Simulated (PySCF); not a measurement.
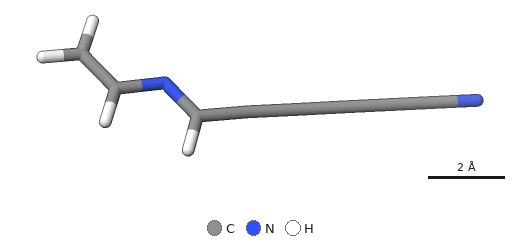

*The input geometry (stick view, seen at a tilt).*

**NMR shielding calculation, with input and output: C₈H₄N₂**

- system: C₈H₄N₂
- method: GIAO PBE0/pcSseg-1 NMR shielding, non-relativistic, gas phase (PySCF 2.14.0)

The geometry comes from this level: GFN2-xTB. Figures and captions count atoms from 1; the log counts them from 0 in places.

**The input**
```
{"job": {"xc": "PBE0", "basis": "pcSseg-1", "kind": "nmr", "pop": true}, "charge": 0, "multiplicity": 1}
C     -3.978292     0.331290    -0.148791
C     -2.949672    -0.497370     0.021452
N     -1.668072    -0.024122    -0.044227
C     -0.685319    -0.820097     0.122034
C      0.635669    -0.376170     0.061952
C      1.803664    -0.033523     0.018272
C      3.087636     0.349740    -0.031302
C      4.257014     0.693734    -0.075252
C      5.554076     1.075627    -0.124672
N      6.658964     1.397758    -0.166412
H     -3.809043     1.376554    -0.339107
H     -4.995795    -0.012836    -0.102285
H     -3.103674    -1.563087     0.216228
H     -0.807835    -1.897972     0.322173
```

The first line tells a small driver script what to run in PySCF; the rest is the geometry in Å.

Run as:
```bash
OMP_NUM_THREADS=1 python <driver script> task.json out
```

**The program's output**
```
coarse grid: 13296 points
cycle   1  E = -415.9010693251  dE =  1.877e+00  |g| = 4.987e-01  |ddm| = 4.385e+00
cycle   2  E = -415.7144657131  dE =  1.866e-01  |g| = 1.004e+00  |ddm| = 1.756e+00
cycle   3  E = -415.9593674135  dE = -2.449e-01  |g| = 1.499e-01  |ddm| = 1.123e+00
cycle   4  E = -415.9631997465  dE = -3.832e-03  |g| = 8.863e-02  |ddm| = 1.959e-01
cycle   5  E = -415.9650929131  dE = -1.893e-03  |g| = 2.844e-02  |ddm| = 9.196e-02
cycle   6  E = -415.9652692661  dE = -1.764e-04  |g| = 9.013e-03  |ddm| = 2.703e-02
cycle   7  E = -415.9652864236  dE = -1.716e-05  |g| = 3.395e-03  |ddm| = 8.672e-03
cycle   8  E = -415.9652893881  dE = -2.964e-06  |g| = 9.653e-04  |ddm| = 3.538e-03
final grid: 133136 points
cycle   9  E = -416.0247096263  dE = -3.108e-05  |g| = 5.301e-03  |ddm| = 1.248e-01
cycle  10  E = -416.0247085612  dE =  1.065e-06  |g| = 5.881e-03  |ddm| = 1.198e-02
cycle  11  E = -416.0247151568  dE = -6.596e-06  |g| = 2.598e-03  |ddm| = 7.036e-03
cycle  12  E = -416.0247167541  dE = -1.597e-06  |g| = 3.557e-04  |ddm| = 2.456e-03
cycle  13  E = -416.0247167759  dE = -2.181e-08  |g| = 2.112e-04  |ddm| = 5.126e-04
cycle  14  E = -416.0247167857  dE = -9.845e-09  |g| = 4.855e-05  |ddm| = 1.797e-04
cycle  15  E = -416.0247167862  dE = -4.698e-10  |g| = 2.963e-05  |ddm| = 6.629e-05
```

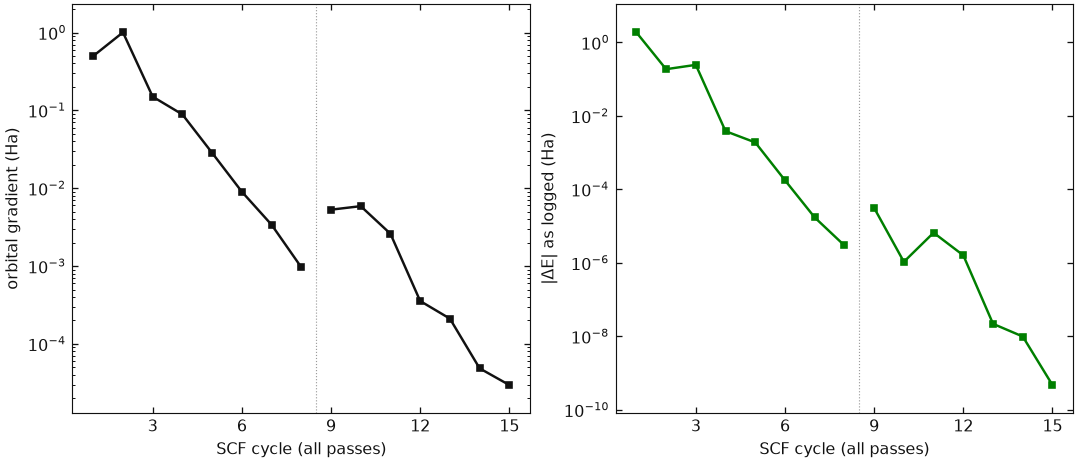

*Convergence of the self-consistent field: orbital gradient and size of the energy change against the SCF cycle. The dotted line marks the change from a coarse to the final integration grid.*

The first 8 cycles use a coarse grid, the final grid takes over at cycle 9, and the field converges after 15 cycles in all.

```
converged SCF energy = -416.0247167862

GIAO shielding tensors (ppm)
atom      isotropic    diamagn.    paramagn.     s11        s22        s33       span
  0 C       49.744     252.834    -203.090    -52.821     43.265    158.788    211.609
  1 C       33.139     252.175    -219.036    -72.737     55.787    116.366    189.103
  2 N     -171.499     331.031    -502.530   -593.377   -173.041    251.920    845.297
  3 C       44.155     262.617    -218.462    -42.287     56.388    118.364    160.651
  4 C      107.108     248.859    -141.751      6.379      7.141    307.803    301.424
  5 C       97.175     249.663    -152.488     40.194     43.628    207.702    167.508
  6 C      117.126     251.241    -134.116     27.043     27.101    297.233    270.190
  7 C      117.262     246.912    -129.651     54.247     55.539    241.999    187.751
  8 C       74.740     266.304    -191.564    -32.637    -32.565    289.422    322.059
  9 N      -52.238     341.826    -394.064   -233.592   -228.642    305.521    539.113
 10 H       25.240      30.864      -5.624     22.531     24.962     28.227      5.696
 11 H       25.762      25.895      -0.132     23.458     25.709     28.120      4.662
 12 H       24.362      28.523      -4.161     22.361     23.813     26.912      4.551
 13 H       24.225      31.191      -6.966     21.861     25.262     25.553      3.692
```

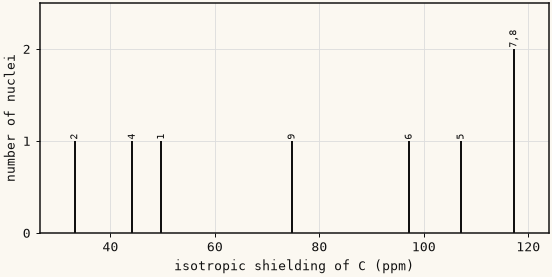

*Isotropic shieldings of the carbon nuclei in this fixed geometry, labelled by atom number; shielding grows to the right, so chemical shift grows to the left.*

The least shielded is C2 (33.1 ppm), the most shielded C8 (117.3 ppm).

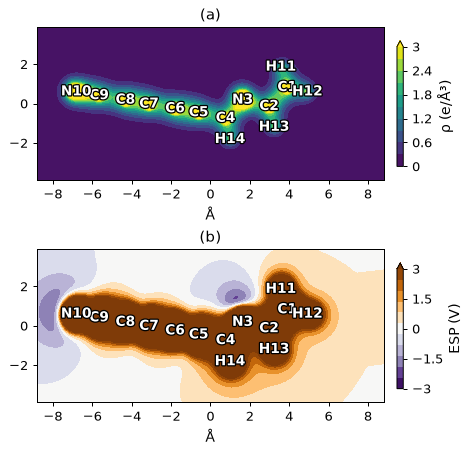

*(a) electron density; (b) molecular electrostatic potential on the molecular plane.*

Atoms in the plane: C, N and H. C–N (1.15 Å): ρ at the midpoint is about 3.5 e/Å³. C–C (1.22 Å): ρ is about 2.6 e/Å³ halfway. C–H (1.08 Å): ρ is about 2.1 e/Å³ halfway. C–N (1.28 Å): ρ at the midpoint is about 2.7 e/Å³. C–C (1.33 Å): ρ at the midpoint is about 2.3 e/Å³.

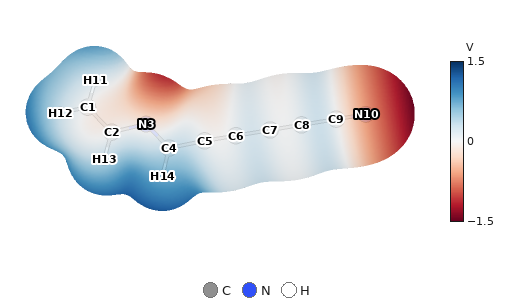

*The electrostatic potential painted on the density surface at 0.001 e/bohr³, seen face on; red is negative and blue positive.*

**Results in brief**

```json
{"quantity": "outcome", "value": "converged"}
{"quantity": "total energy", "value": "−416.024717 hartree"}
{"quantity": "HOMO", "value": "−7.42 eV"}
{"quantity": "LUMO", "value": "−3.30 eV"}
{"quantity": "dipole moment", "value": "6.19 D"}
{"quantity": "isotropic shielding, C", "value": "33.1 to 117.3 ppm"}
{"quantity": "isotropic shielding, N", "value": "−171.5 to −52.2 ppm"}
{"quantity": "isotropic shielding, H", "value": "24.2 to 25.8 ppm"}
{"quantity": "hardware", "value": "1 CPU thread, shared host"}
{"quantity": "wall time", "value": "30 s"}
{"quantity": "peak memory", "value": "0.83 GiB"}
```

Hardware used: one thread of Arm Neoverse V1. The machine was shared with other jobs.
